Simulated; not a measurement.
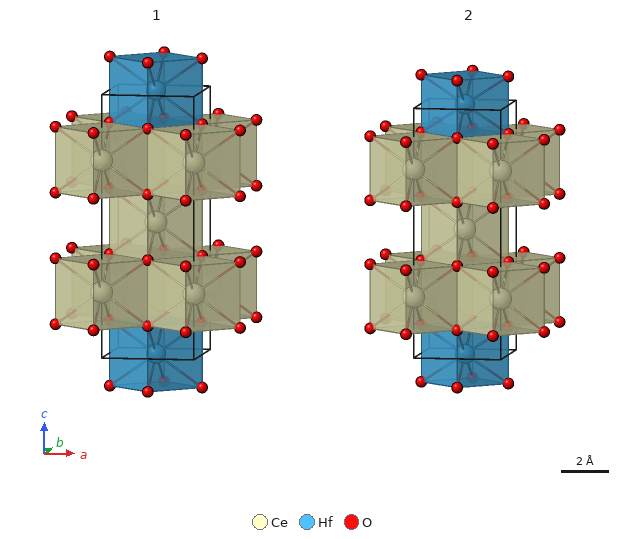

Two geometries of solid Ce$_{3}$HfO$_{8}$ (a generated structure, set up in P4/mmm) (coarse preliminary run), drawn at one scale. One is the start of a relaxation, the other its converged end. The picture is a polyhedral view of the cell of the calculation, seen slightly off an axis.

Theory: DFT PBE, scalar-relativistic, plane waves, PAW. Set-up: plane-wave cutoff 420 eV; k-point mesh 4 × 4 × 2; occupations gaussian; smearing width 0.1 eV; no spin polarisation; cell and atoms relaxed; force threshold 0.04 eV/Å; at most 70 steps.

**Which geometry has the lower energy?**

Structure 2 is the relaxed one. The largest moves relative to the cell, 0.11 Å, are those of O atoms. Largest moves by element: O 0.11 Å, Ce 0.06 Å. Hf stays in place. The volume changes by −15.7 %, with a = b 4.022 → 3.792 Å (−5.7 %), c 11.377 → 10.787 Å (−5.2 %). Near-neighbour distances that change, for instance: Hf–O 2.463 → 2.266 Å, Ce–O 2.463 → 2.344 Å. Bond angles that change, for instance: Hf–O–Hf 109.5° → 113.6°, Ce–O–Ce 109.5° → 107.5°. The space group stays P4/mmm (No. 123). Over 5 accepted moves (7 points after the start) the energy falls by 219 meV per atom. Largest force component: 1.1 eV/Å at the start, 0.0032 eV/Å at the end. The pressure goes from −21.92 to −0.01 GPa. The SCF was repeated twice at an unchanged geometry on a basis and grid sized afresh for the cell, which shifted the energy by 3.4 meV per atom at most. Cost: 3.9 min on 1 thread of Intel(R) Xeon(R) Processor @ 2.50GHz (Skylake/Cascade Lake) (shared host), peak memory 0.56 GiB.

Limits of the set-up: 4f states are treated without a Hubbard U.
